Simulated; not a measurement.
**Cr2B: one candidate structure**

Aim: relax Cr2B from this start, Cu2Sb type (P4/nmm, No. 129), and see where it ends.

Method: DFT PBE, scalar-relativistic, plane waves, PAW.

## Step 1: The structure to begin with

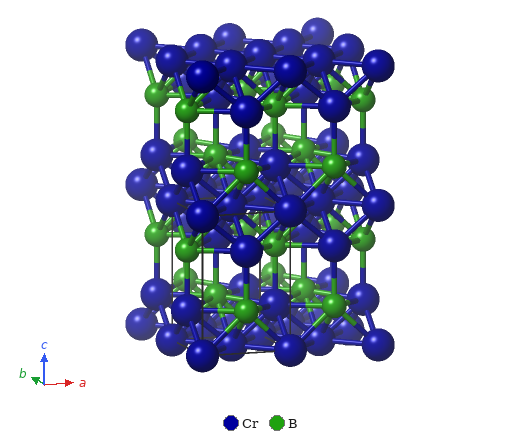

Start, viewed slightly off an axis; chromium blue, boron green. 2×2×2 cells are drawn. Atoms on the faces are drawn again on the opposite ones.

Coordinates:

```cif
data_structure
_symmetry_space_group_name_H-M 'P 1'
_symmetry_Int_Tables_number 1
_cell_length_a 3.2704
_cell_length_b 3.2704
_cell_length_c 4.9900
_cell_angle_alpha 90.000
_cell_angle_beta 90.000
_cell_angle_gamma 90.000
_cell_volume 53.37
loop_
_atom_site_label
_atom_site_type_symbol
_atom_site_fract_x
_atom_site_fract_y
_atom_site_fract_z
_atom_site_occupancy
Cr1 Cr 0.00000 0.00000 0.00000 1
Cr2 Cr 0.50000 0.50000 0.00000 1
Cr3 Cr 0.00000 0.50000 0.27000 1
Cr4 Cr 0.50000 0.00000 0.73000 1
B1 B 0.00000 0.50000 0.70000 1
B2 B 0.50000 0.00000 0.30000 1
```

## Step 2: Quick check of gap, pressure and forces

The input, input.yaml:

```yaml
crystal:
  lattice:
    - [3.2703803836, 0.0, 0.0]
    - [0.0, 3.2703803836, 0.0]
    - [0.0, 0.0, 4.9899516324]
  atoms:
    - { symbol: Cr, position: [0.0, 0.0, 0.0], spin: 3.0 }
    - { symbol: Cr, position: [0.5, 0.5, 0.0], spin: 3.0 }
    - { symbol: Cr, position: [0.0, 0.5, 0.27], spin: 3.0 }
    - { symbol: Cr, position: [0.5, 0.0, 0.73], spin: 3.0 }
    - { symbol: B, position: [0.0, 0.5, 0.7] }
    - { symbol: B, position: [0.5, 0.0, 0.3] }
basis:
  ecutwfc: 420
kpoints:
  mp_grid: { grid: [6, 6, 4] }
hamiltonian:
  xc: pbe
scf:
  occupations: { method: gaussian, width: 0.1 }
  lower_state_search: "off"
output:
  forces: true
  stress: true
  eigenvalues: true
  populations: true
magnetization:
  spin_polarized: true
```

On the command line:

```sh
dft run input.yaml --threads 1 --pin off --max-ram 2560MiB --backend cpu --events-out ev --progress --plain --runs-dir out
```

What it wrote, cut to the lines that bear on the results:

```text
[...]
SCF converged after 18 iterations
Magnetization: 0.0000 μB (31.0000 up, 31.0000 down)
Absolute magnetization: 0.0000 μB (∫|ρ↑−ρ↓|, with the PAW one-centre terms)
Spin contamination: 0.0000 ħ² per cell (⟨S²⟩ above its minimum at these occupations)
Per-site moments (μB) at R_I (Å): [(6.357898925451078e-7, 0.8739773176021189), (6.357898926759047e-7, 0.8739773176021189), (1.7383708865252555e-6, 0.8739773176021189), (1.7383708864939759e-6, 0.8739773176021192), (-2.7533039110504983e-7, 0.8850926707969502), (-2.753303910136588e-7, [...]
Free energy (F): -13817.378142 eV
[...]
E sigma→0 (E₀):  -13817.366214 eV
Entropy (-TS):   -0.023856 eV (-3.976 meV/atom)
[...]
  atom   4  Cr     0.00000000     0.00000000    -8.35951628
  atom   5  B      0.00000000     0.00000000     0.70092715
  atom   6  B      0.00000000     0.00000000    -0.70092715
[...]
--- Stress (GPa, compression-positive) ---
       76.164937       0.000000       0.000000
        0.000000      76.164937       0.000000
        0.000000       0.000000      71.171703
  P = ⅓ Tr σ = 74.5005 GPa (745.005 kbar)
--- Band table (eV; the first three rows and the last of 60) ---
[...]
--- Löwdin populations: 6 sites ---
  site symbol       q [e]    m [muB]
     0     Cr     13.6763     0.0000
     1     Cr     13.6763     0.0000
     2     Cr     13.5072     0.0000
     3     Cr     13.5072     0.0000
     4      B      3.7011    -0.0000
     5      B      3.7011    -0.0000
  spilling = 0.003725 (of n_electrons = 62.000000)
```

Wall time 20 s (1 thread of Arm Neoverse V1, shared host); peak memory 0.35 GiB.

By site:

| atom | Löwdin electrons |
| --- | --- |
| Cr1 | 13.68 |
| Cr2 | 13.68 |
| Cr3 | 13.51 |
| Cr4 | 13.51 |
| B5 | 3.70 |
| B6 | 3.70 |

The Löwdin counts miss 0.23 of the 62 electrons, which the atomic orbitals do not span, so they are no charges.

The probe gives pressure 74.5 GPa, largest force 8.36 eV/Å, gap on this mesh none (metal). With stress or forces this large, a rough relaxation on a coarse mesh goes ahead of the careful one.

[end of part 1 of 3]
